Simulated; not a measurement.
**Stack of 1T-SiS2 under 2H-MoSe2, shifted by two thirds of the diagonal in a perpendicular field**

What dipole does a perpendicular field induce in the stack of 1T-SiS2 under 2H-MoSe2, shifted by two thirds of the diagonal, and does the gap follow? A positive field points along +c.

Calculated with an electronic-structure code; plane-wave DFT, PBE-D3(BJ), built-in PAW, in the first sound run; inputs show where later runs differ.

**1. Set-up**

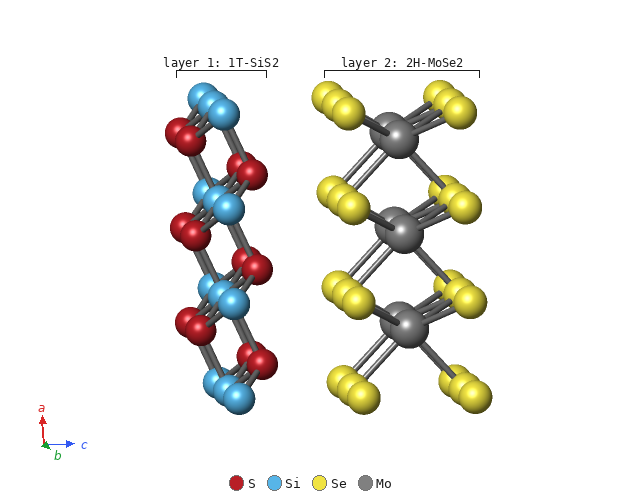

The cell as given, from the side, with the c axis across the page (sulfur red, silicon blue, selenium yellow, molybdenum grey). 3×2×1 cells are drawn. Bonds to atoms that aren't drawn are left out. Some periodic images of atoms are drawn too.

The cell holds 6 atoms: 2 S, 1 Si, 2 Se and 1 Mo. Cell: a = 3.310 Å, b = 3.310 Å, c = 26.370 Å, α = 90.0°, β = 90.0°, γ = 120.0°. Regions: layer 1: 1T-SiS2, 3 atoms (2 S and 1 Si); layer 2: 2H-MoSe2, 3 atoms (2 Se and 1 Mo). Vacuum lies along c.

**2. Relaxing the slab**

The starting cell is a guess, so the in-plane lattice and the atoms are relaxed first, with the slab cut off from its images along the normal. The program lengthens the vector along the normal by itself, so c and the volume that it reports differ from the typed ones.

File input.yaml:

```yaml
crystal:
  lattice:
    - [3.31, 0.0, 0.0]
    - [-1.655, 2.8665440865, 0.0]
    - [0.0, 0.0, 26.3699180556]
  atoms:
    - { symbol: S, position: [0.6666666667, 0.3333333333, 0.3412979889] }
    - { symbol: Si, position: [0.0, 0.0, 0.3752164557] }
    - { symbol: S, position: [0.3333333333, 0.6666666667, 0.4091349226] }
    - { symbol: Se, position: [0.0, 0.0, 0.5247970188] }
    - { symbol: Mo, position: [0.6666666667, 0.3333333333, 0.591749515] }
    - { symbol: Se, position: [0.0, 0.0, 0.6587020111] }
  periodic: [true, true, false]
kpoints:
  mp_grid: { grid: [12, 12, 1] }
hamiltonian:
  xc: pbe
  dispersion: d3bj
scf:
  occupations: { method: fermi_dirac, width: 0.05 }
  convergence: { dr2_threshold: 1.0e-09 }
relax:
  f_tol: 0.004
  max_steps: 90
  cell: {}
output:
  write_potential: true
  write_density: true
  volumetric_format: npy
```

On the command line:

```console
dft run input.yaml --threads 4 --pin off --max-ram 6144MiB --backend cpu --events-out ev --progress --plain --runs-dir out
```

Numbers of over 12 decimals in the logs are rounded to 6 here.

What it wrote:

```text
Warning: crystal.periodic: the lattice vector that does not repeat stood 0.000° off the slab's normal, 26.370 Å along it as the deck builds it. The run solves the slab on a vector along the normal, 40.540 Å long, with every atom where it was (on the deck's vector they left 18.00 Å outside them, and the widest stretch free of ions among them is 3.05 Å). A fractional position that the run reports is one of the run's ce [...]
Warning: relax.cell: scf.convergence.dr2_threshold = 1e-9 eV is looser than the 1.77802069819e-10 eV advised for a relaxation that steers and ends on the stress (1e-10 eV for each atom of the cell: 6, times the square of relax.cell.stress_2d_tol = 0.05 N/m over 18.4 Å (the atoms' height at the walk's start and 5 Å past either face), 2.722e-2 GPa, over a crystal's default 0.05). What an SCF threshold leaves in a stress goes as its square root, and in the free energy as the threshold itself, and one threshold admits the most on a small cell: [figures from the program's tests cut] Set scf.convergence.dr2_threshold to 1.77802069819e-10 eV or tighter. [rest of the remark cut]
crystal.periodic: the lattice vector that does not repeat stood 0.000° off the slab's normal, 26.370 Å along it as the deck builds it. The run solves the slab on a vector along the normal, 40.540 Å long, with every atom where it was (on the deck's vector they left 18.00 Å outside them, and the widest stretch free of ions among them is 3.05 Å). A fractional position that the run reports is one of the run's cell, which [...]
Engine: dft, aarch64-unknown-linux-gnu
Pseudopotentials: kind: paw
Pseudopotential: S, paw, valence charge 6, recommended cutoff 420 eV (normal), S.paw
Pseudopotential: Si, paw, valence charge 4, recommended cutoff 420 eV (normal), Si.paw
Pseudopotential: Se, paw, valence charge 16, recommended cutoff 420 eV (normal), Se.paw
Pseudopotential: Mo, paw, valence charge 14, recommended cutoff 420 eV (normal), Mo.paw
Functional definition: PBE
  parameter kappa = 0.804
  parameter beta = 0.066725
  exchange = pbe_x(kappa = kappa, mu = beta*pi^2/3)
  correlation = pbe_c(beta = beta)
Crystal: 6 atoms, lattice volume = 384.653 Å³
Basis set: ecut = 420 eV, 7647 PW (Γ), exchange–correlation on 48×48×576 points (8 copies of the dense FFT grid, shifted against one another)
Bands: 38, of which v1, the nominal top of the filled ones, is band 31 counted from 1 (30 counted from 0)
Symmetry: 6 space group operations
Space group: P3m1 (ITA 156), of the structure as read, at distance tolerance 7.3e-5 Å
k-points: 19 of 144 (time reversal used)
Non-local potential: S, projectors of the file, l = 0: 2, l = 1: 2, l = 2: 2
Non-local potential: Si, projectors of the file, l = 0: 2, l = 1: 2, l = 2: 2
Non-local potential: Se, projectors of the file, l = 0: 2, l = 1: 2, l = 2: 3, l = 3: 1
Non-local potential: Mo, projectors of the file, l = 0: 3, l = 1: 2, l = 2: 2, l = 3: 1
PAW form: soft (Blöchl's): semilocal exchange-correlation on the pseudo side does not see the compensation charge
PAW one-centre angular grid: S, 110 points (default); XC on 64 Gauss nodes
PAW one-centre angular grid: Si, 110 points (default); XC on 64 Gauss nodes
PAW one-centre angular grid: Se, 590 points (default); XC on 64 Gauss nodes
PAW one-centre angular grid: Mo, 590 points (default); XC on 64 Gauss nodes
Initial density: superposition of atomic densities (neutral atoms: chi_scale 0, normalization atom), corrected by the library's trained network
Initial wavefunctions: pseudopotential atomic-orbital guess
Functional: x = pbe(κ = 0.804, μ = 0.219515), c = pbe(β = 0.066725)
SCF iter   1: F=—  HF=-18337.012158 eV  |F-HF|=—  |Δ(HF+E_count)|=         —  Δρ=2.93e-3  dr2=2.99e-1  ethr=1.77e-3  ⟨swp⟩=15.6  Hψ=5147  notcnv=0
preconditioner: auto → Resta (q_TF=auto, 2.013 Å⁻¹)  ε∞=2.5  [insulator: Δε(μ)=0.991 eV  Ē_g=9.113 eV  σ=0.050 eV  W_gap=1.00  n_scr=24 (ndim 8)  ℏωp=11.0 eV  f_vac=0.703  D(μ)=0.00/eV (n_scr^D=0)  ε∞_Penn≈2.5  vacuum switching on, ρ_ref=6.0e-3 e/Å³]
SCF iter   2: F=—  HF=-18337.039267 eV  |F-HF|=—  |Δ(HF+E_count)|=   2.71e-2  Δρ=4.12e-3  dr2=8.19e-1  ethr=4.83e-4  ⟨swp⟩=4.1  Hψ=1507  notcnv=0  defer=18  recentre
SCF iter   3: F=—  HF=-18336.987645 eV  |F-HF|=—  |Δ(HF+E_count)|=   5.16e-2  Δρ=1.88e-3  dr2=6.42e-2  ethr=4.83e-4  ⟨swp⟩=3.4  Hψ=1173  notcnv=0  defer=25
SCF iter   4: F=—  HF=-18336.981417 eV  |F-HF|=—  |Δ(HF+E_count)|=   6.23e-3  Δρ=6.93e-4  dr2=2.43e-3  ethr=1.04e-4  ⟨swp⟩=2.7  Hψ=1150  notcnv=0  defer=26
SCF iter   5: F=—  HF=-18336.981989 eV  |F-HF|=—  |Δ(HF+E_count)|=   5.72e-4  Δρ=3.28e-4  dr2=2.71e-4  ethr=3.92e-6  ⟨swp⟩=3.3  Hψ=1578  notcnv=0  defer=20
SCF iter   6: F=—  HF=-18336.982163 eV  |F-HF|=—  |Δ(HF+E_count)|=   1.74e-4  Δρ=1.06e-4  dr2=9.96e-5  ethr=4.38e-7  ⟨swp⟩=3.4  Hψ=1580  notcnv=0  defer=20
SCF iter   7: F=—  HF=-18336.982141 eV  |F-HF|=—  |Δ(HF+E_count)|=   2.29e-5  Δρ=6.71e-5  dr2=6.06e-5  ethr=1.61e-7  ⟨swp⟩=2.8  Hψ=1087  notcnv=0  defer=20
SCF iter   8: F=—  HF=-18336.982137 eV  |F-HF|=—  |Δ(HF+E_count)|=   3.17e-6  Δρ=3.40e-5  dr2=1.18e-5  ethr=9.78e-8  ⟨swp⟩=2.8  Hψ=1021  notcnv=0  defer=20
SCF iter   9: F=—  HF=-18336.982140 eV  |F-HF|=—  |Δ(HF+E_count)|=   2.86e-6  Δρ=1.05e-5  dr2=7.47e-7  ethr=1.90e-8  ⟨swp⟩=2.5  Hψ=1132  notcnv=0  defer=20
SCF iter  10: F=—  HF=-18336.982174 eV  |F-HF|=—  |Δ(HF+E_count)|=   3.40e-5  Δρ=2.77e-6  dr2=9.66e-8  ethr=1.20e-9  ⟨swp⟩=3.5  Hψ=1535  notcnv=0  defer=20
SCF iter  11: F=—  HF=-18336.982174 eV  |F-HF|=—  |Δ(HF+E_count)|=   3.35e-8  Δρ=1.15e-6  dr2=6.44e-9  ethr=1.56e-10  ⟨swp⟩=2.9  Hψ=1151  notcnv=0  defer=20
SCF iter  12: F=—  HF=-18336.982174 eV  |F-HF|=—  |Δ(HF+E_count)|=   1.26e-9  Δρ=4.90e-7  dr2=6.92e-9  ethr=1.04e-11  ⟨swp⟩=3.2  Hψ=1526  notcnv=0  defer=20
SCF iter  13: F=-18336.982174 eV  HF=-18336.982174 eV  |F-HF|=4.40e-10  |Δ(HF+E_count)|=  5.49e-10  Δρ=1.87e-7  dr2=5.69e-10  ethr=1.61e-12  ⟨swp⟩=11.2  Hψ=6061  notcnv=0
SCF 1 converged in 13 iterations: F = -18336.982174 eV  dr2 = 5.69e-10
  greatest PAW one-centre occupation: 1.000 electrons in one spin orbital (limit 2), on the Se atom at site 3 (counted from 0), in its partial waves of l = 2
relax step   1: F+E_penalty+E_count = -18336.98217433 eV  Δ(F+E_penalty+E_count) = +0.000e0 eV  max|allowed force component| = 6.120e0 eV/Å  Δτ_max = 0.0000 Å  P = +16.728 N/m  Ω = 384.653 Å³  fix = [c, alpha, beta]  reactions: c +0.000 N/m  (13 SCF iters, accepted)
Crystal: 6 atoms, lattice volume = 387.271 Å³
[...]
SCF iter  11: F=-18339.785127 eV  HF=-18339.785127 eV  |F-HF|=2.47e-10  |Δ(HF+E_count)|=   1.67e-8  Δρ=3.30e-7  dr2=6.11e-10  ethr=1.61e-12  ⟨swp⟩=10.8  Hψ=6528  notcnv=0
SCF 3 converged in 11 iterations: F = -18339.785127 eV  dr2 = 6.11e-10
  Residual-converged pass: ⟨swp⟩=1.2  Hψ=806  notcnv=0  max |occ|·‖R‖ = 7.1e-9 eV (tolerance 1.0e-8 eV)  dr2=6.11e-10  dr2_onsite=3.00e-11  max |Δocc| = 9.0e-12
relax step   3: F+E_penalty+E_count = -18339.78512713 eV  Δ(F+E_penalty+E_count) = -7.370e-1 eV  max|allowed force component| = 5.324e-1 eV/Å  Δτ_max = 0.1945 Å  P = +0.462 N/m  Ω = 380.001 Å³  energy of the carried Pulay correction = +1.670e-4 eV  fix = [c, alpha, beta]  reactions: c +0.000 N/m  (11 SCF iters, accepted)
[...]
relax step   4: F+E_penalty+E_count = -18339.81767291 eV  Δ(F+E_penalty+E_count) = -3.255e-2 eV  max|allowed force component| = 6.109e-1 eV/Å  Δτ_max = 0.1781 Å  P = -0.327 N/m  Ω = 377.230 Å³  energy of the carried Pulay correction = +2.674e-4 eV  fix = [c, alpha, beta]  reactions: c -0.000 N/m  (13 SCF iters, accepted)
[...]
relax step   5: F+E_penalty+E_count = -18339.84058716 eV  Δ(F+E_penalty+E_count) = -2.291e-2 eV  max|allowed force component| = 2.296e-1 eV/Å  Δτ_max = 0.1937 Å  P = -0.633 N/m  Ω = 379.812 Å³  energy of the carried Pulay correction = +1.738e-4 eV  fix = [c, alpha, beta]  reactions: c -0.000 N/m  (13 SCF iters, accepted)
[...]
relax step   6: F+E_penalty+E_count = -18339.84727171 eV  Δ(F+E_penalty+E_count) = -6.685e-3 eV  max|allowed force component| = 4.384e-2 eV/Å  Δτ_max = 0.0598 Å  P = -0.478 N/m  Ω = 378.565 Å³  energy of the carried Pulay correction = +2.189e-4 eV  fix = [c, alpha, beta]  reactions: c -0.000 N/m  (11 SCF iters, accepted)
[...]
relax step   7: F+E_penalty+E_count = -18339.84812158 eV  Δ(F+E_penalty+E_count) = -8.499e-4 eV  max|allowed force component| = 2.931e-2 eV/Å  Δτ_max = 0.0106 Å  P = -0.162 N/m  Ω = 377.369 Å³  energy of the carried Pulay correction = +2.623e-4 eV  fix = [c, alpha, beta]  reactions: c -0.000 N/m  (9 SCF iters, accepted)
[...]
relax step   8: F+E_penalty+E_count = -18339.84823637 eV  Δ(F+E_penalty+E_count) = -1.148e-4 eV  max|allowed force component| = 1.022e-3 eV/Å  Δτ_max = 0.0051 Å  P = -0.014 N/m  Ω = 376.998 Å³  energy of the carried Pulay correction = +2.758e-4 eV  fix = [c, alpha, beta]  reactions: c -0.000 N/m  (10 SCF iters, accepted)
Initial wavefunctions: pseudopotential atomic-orbital guess (no wavefunctions were taken with the density)
iter 1 solved again at ethr=4.06e-7 eV; its pass at ethr=3.10e-3 eV (dr2=2.52e-4 eV) is discarded
SCF iter   1: F=—  HF=-18339.848021 eV  |F-HF|=—  |Δ(HF+E_count)|=         —  Δρ=1.12e-5  dr2=8.02e-8  ethr=4.06e-7  ⟨swp⟩=5.8  Hψ=8336  notcnv=0
eigensolver tolerance schedule: the retry pair's looser diagonalisation over-reported the residual by 3136.42 of it (diagonalisation noise at 0.70 of the residual, at the tolerance the schedule requests for it); recorded, not acted on — ethr = c·dr2/N_el stays at c = 1.0e-1
preconditioner: auto → LDOS  [insulator: Δε(μ)=0.196 eV  Ē_g=8.993 eV  σ=0.050 eV  W_gap=0.75  n_scr=26 (ndim 8)  ℏωp=11.2 eV  f_vac=0.685  D(μ)=0.18/eV (n_scr^D=2)  ε∞_Penn≈2.5  β→1.0]
SCF iter   2: F=—  HF=-18339.847995 eV  |F-HF|=—  |Δ(HF+E_count)|=   2.58e-5  Δρ=3.12e-6  dr2=1.25e-7  ethr=1.29e-10  ⟨swp⟩=5.7  Hψ=2576  notcnv=0
SCF iter   3: F=—  HF=-18339.847995 eV  |F-HF|=—  |Δ(HF+E_count)|=   2.61e-8  Δρ=2.91e-6  dr2=1.09e-7  ethr=1.29e-10  ⟨swp⟩=2.9  Hψ=1454  notcnv=0
SCF iter   4: F=—  HF=-18339.847995 eV  |F-HF|=—  |Δ(HF+E_count)|=   1.18e-8  Δρ=7.96e-7  dr2=5.21e-9  ethr=1.29e-10  ⟨swp⟩=2.9  Hψ=1121  notcnv=0
SCF iter   5: F=—  HF=-18339.847995 eV  |F-HF|=—  |Δ(HF+E_count)|=  6.91e-10  Δρ=3.47e-7  dr2=1.97e-9  ethr=8.41e-12  ⟨swp⟩=3.3  Hψ=1289  notcnv=0
SCF iter   6: F=-18339.847995 eV  HF=-18339.847995 eV  |F-HF|=2.91e-11  |Δ(HF+E_count)|=  4.37e-11  Δρ=1.71e-7  dr2=1.94e-10  ethr=1.61e-12  ⟨swp⟩=15.2  Hψ=5779  notcnv=0
SCF 9 converged in 6 iterations: F = -18339.847995 eV  dr2 = 1.94e-10
relax step   9: F+E_penalty+E_count = -18339.84799492 eV  Δ(F+E_penalty+E_count) = +2.415e-4 eV  max|allowed force component| = 9.973e-4 eV/Å  Δτ_max = 0.0000 Å  P = -0.017 N/m  Ω = 376.998 Å³  fix = [c, alpha, beta]  reactions: c -0.000 N/m  stress off target by 1.72e-2 N/m on what of the cell is left free  SCF on the basis re-selected at this cell (its energy is not comparable with the rows above)  (6 SCF iters)
basis re-selected at this cell: Δ(F+E_penalty+E_count) = +2.415e-4 eV, ΔP = -0.003 N/m vs the last step (what re-selecting the basis moved, of the pressure what is left beyond the Pulay correction that the steps carried, after the strain that the cell walked since its last selection, with what the two solves' SCF thresholds leave and, on support functions, any second-order correction that the steps lacked; it is no m [...]
SCF converged after 6 iterations
Free energy (F): -18339.847995 eV
Harris-Foulkes:  -18339.847995 eV  (|F-HF|=2.91e-11)
Internal energy: -18339.846208 eV  (E = F + TS)
E sigma→0 (E₀):  -18339.847101 eV
Entropy (-TS):   -0.001787 eV (-0.298 meV/atom)
Fermi energy:    -5.159906 eV
--- Per-component energies (eV) ---
  E_band       = -1802.259140
  E_kinetic    = 939.734647
  E_local      = -258017.584364  (includes V_loc(G=0)·N_el)
  E_nonlocal   = -967.414536
  E_hartree    = 128306.499266
  E_xc         = -644.329699
  E_vxc        = -651.223121  (∫ρ·V_xc dr)
  E_paw        = -8737.345961  (= ΣΔE_a)
  E_vpaw       = 281.231749  (= ΣTr[D̂ρ^β])
  E_aug_tail   = -0.001132  (compensation charges beyond the density's cutoff)
  E_ewald      = 120782.700267
  E_disp       = -2.104697  (pairwise vdW)
  E_smearing   = -0.001787  (= −TS)
  E_closure    = 0.000000  (closes the sum)
  Σ components = -18339.847995   (vs F -18339.847995, Δ=0.00e0)
--- Forces (eV/Å), atoms counted from 1 ---
  atom   1  S      0.00000000     0.00000000     0.00093360
  atom   2  Si     0.00000000     0.00000000    -0.00072568
  atom   3  S     -0.00000000     0.00000000    -0.00099719
  atom   4  Se     0.00000000     0.00000000     0.00056292
  atom   5  Mo     0.00000000     0.00000000    -0.00009984
  atom   6  Se     0.00000000     0.00000000     0.00032709
  max |Σ_I F_I| component: 9.10e-7 eV/Å
--- 2D stress c σ (N/m, compression-positive) ---
       -0.017245       0.000000      -0.000000
        0.000000      -0.017245      -0.000000
       -0.000000      -0.000000      -0.000000
  P = ½ c Tr σ = -0.0172 N/m
--- Band table (eV; the first three rows and the last of 19) ---
  k-point 0: bands = [... 27 lower, -6.8061, -6.3590, -6.3590, -5.5089, -2.3504, -2.3323, -2.3323, -2.1068, ... 3 higher]
  k-point 1: bands = [... 27 lower, -6.5276, -6.4985, -6.1817, -5.5373, -2.6117, -2.5376, -2.2565, -2.1874, ... 3 higher]
  k-point 2: bands = [... 27 lower, -6.9011, -6.4645, -6.2101, -5.7240, -3.1590, -2.8668, -2.7348, -2.6055, ... 3 higher]
  k-point 18: bands = [... 27 lower, -7.5833, -7.5314, -7.4964, -5.2536, -3.6923, -3.3250, -2.7221, -2.0945, ... 3 higher]
  the weakly bound empty levels are not read free of the cell's end (no_gap_told)
--- Relaxed structure (8 steps of the walk, 8 accepted, 1 SCFs on fresh bases) ---
  F+E_penalty+E_count = -18339.84799492 eV   max|allowed force component| = 9.973e-4 eV/Å   (the final SCF, on the basis selected at the relaxed cell)
  cell:  # Å, volume = 376.9982 Å³
    - [3.276901, -1.224901001536995e-18, 0]
    - [-1.638451, 2.837880, 0]
    - [0, 0, 40.539836]
  atoms:
    - { symbol: S, position: [0.666667, 0.333333, 0.206090] }
    - { symbol: Si, position: [3.780092679424057e-18, -1.0793834961276647e-17, 0.238695] }
    - { symbol: S, position: [0.333333, 0.666667, 0.271290] }
    - { symbol: Se, position: [3.0033907619526155e-17, -1.079383496127445e-17, 0.348968] }
    - { symbol: Mo, position: [0.666667, 0.333333, 0.390264] }
    - { symbol: Se, position: [2.106537596627912e-17, -1.0793834961274453e-17, 0.431637] }
```

The job ended after 2.4 min (4 threads of Arm Neoverse N1, shared host; peak memory 0.85 GiB).

The steps of the relaxation:

```csv
step,energy less that of the first step (eV),largest force component (eV/Å),volume (Å³)
1,0.0000,6.1196,384.65
2,-2.0660,3.3549,387.27
3,-2.8030,0.5324,380.00
4,-2.8355,0.6109,377.23
5,-2.8584,0.2296,379.81
6,-2.8651,0.0438,378.57
7,-2.8659,0.0293,377.37
8,-2.8661,0.0010,377.00
9*,-2.8658,0.0010,377.00
```

Relaxation steps marked * repeat the geometry before them on a plane-wave basis chosen anew for their cell, so energy and pressure can jump there.

The run keeps the 6 symmetry operations that it works with, so distortions that break them were not tested.

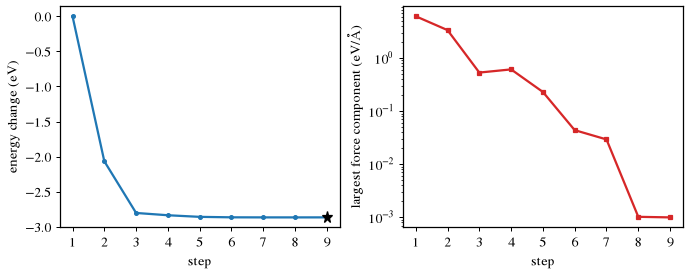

Energy and largest force along the relaxation. Stars mark steps on a basis chosen anew.

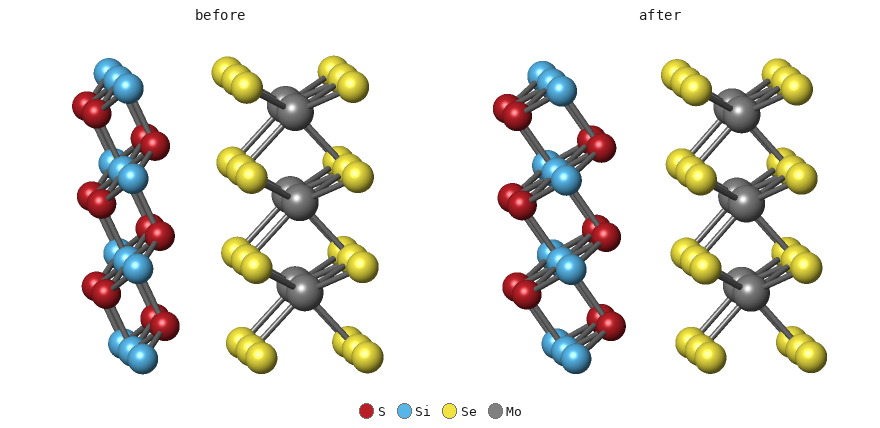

Before and after, at one scale. Bonds to atoms that aren't drawn are left out.

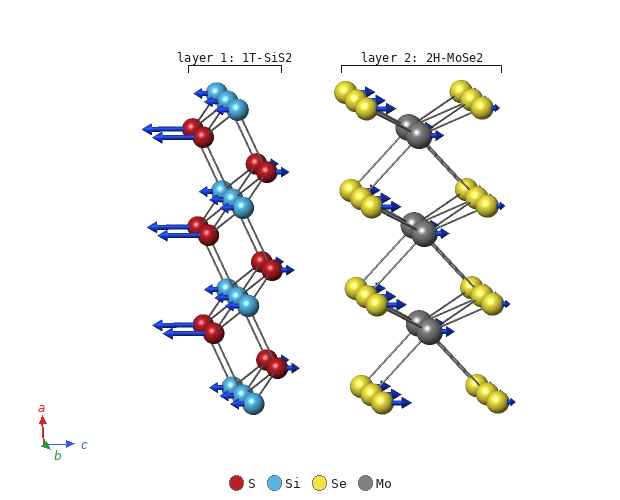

Displacements in the relaxation, exaggerated, measured against the changing cell; the longest in the cell stands for 0.65 Å. Bonds to atoms that aren't drawn are left out. 3×2×1 cells are drawn. Some periodic images of atoms are drawn too.

```csv
cell as run,before,after,change
a (Å),3.310,3.277,-1.0 %
b (Å),3.310,3.277,-1.0 %
```

The atoms that moved most (Å, along periodic axes as changes of fractional coordinates times the final cell, across vacuum about the mean position):

```csv
atom,dx,dy,dz,length
S1,0.000,0.000,-0.645,0.645
Se4,0.000,0.000,0.308,0.308
Si2,0.000,0.000,-0.218,0.218
Mo5,0.000,0.000,0.217,0.217
S3,0.000,0.000,0.209,0.209
Se6,0.000,0.000,0.129,0.129
```

The relaxed structure:

```xyz
6
Lattice="3.2769 0.0000 0.0000 -1.6385 2.8379 0.0000 0.0000 0.0000 40.5398" Properties=species:S:1:pos:R:3
S     1.6385    0.9460    8.3549
Si    0.0000    0.0000    9.6767
S     0.0000    1.8919   10.9981
Se    0.0000    0.0000   14.1471
Mo    1.6385    0.9460   15.8213
Se    0.0000    0.0000   17.4985
```

This step gave:

| Quantity | Value |
| --- | --- |
| energy at zero smearing | -18339.8471 eV |

The lattice constant a goes from 3.310 to 3.277 Å.

(Continued in part 2 of 3.)

[Logs are printed without paths, hosts, clocks, repeated set-up lines and the standing remarks that a program may print on its own settings, such as how far it seeks lower states.]

[Hosts, paths, dates, database ids (printed as entryN), source tags and the programs' standing remarks are cut or masked in the printed files.]

[Maps of the electrostatic potential energy from the program leave out the sawtooth potential of an applied field or a dipole correction, so their vacuum need not be flat; planar profiles and work functions include it.]
